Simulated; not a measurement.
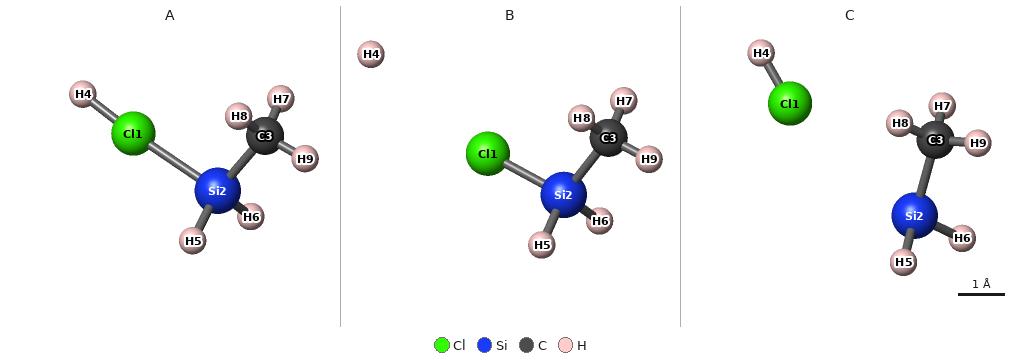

Three geometries of CH₆ClSi (multiplicity 2): a saddle point and the two minima that it joins, in shuffled order. The picture is a ball-and-stick view, seen at a tilt. Sticks join atoms that are closer than about 1.2 times the sum of their covalent radii (a little more with hydrogen).

Stationary points at PBE0-D4/def2-TZVP, single-point energies with CAM-B3LYP-D4 (def2-TZVPP where no basis is named). The energies are electronic, without zero-point or thermal terms, and both ends are the minima reached downhill from the saddle, with any fragments still in contact.

Question: Identify the saddle point and describe the reaction.

Answer: Frame A is the saddle point. Counted by bonded pieces, B holds CH₅ClSi + H and C holds CH₅Si + HCl. From B over the saddle to C, a bond forms: Cl1–H4 (3.52 → 1.48 → 1.28 Å). A bond breaks: Cl1–Si2 (2.06 → 2.39 → 3.83 Å). The saddle has one imaginary mode, 445i cm⁻¹. With CAM-B3LYP-D4 the barrier is 79.3 kJ/mol from B and 58.1 kJ/mol from C, and C lies 21.2 kJ/mol above B.

Limits of the set-up: the start holds two separate molecules, 3.5 Å apart at their closest, whose relative position is a soft coordinate.

Wall-clock times with 9 atoms in the input: CAM-B3LYP-D4/def2-TZVPP (3 runs), 5.5 s each; PBE0-D4/def2-TZVP vibrational analysis (3 runs), 1.8 to 1.9 min each. They ran on 4 threads of Arm Neoverse N1. This isn't a like-for-like benchmark. The hosts were shared, so the times are rough. The program was a development build.
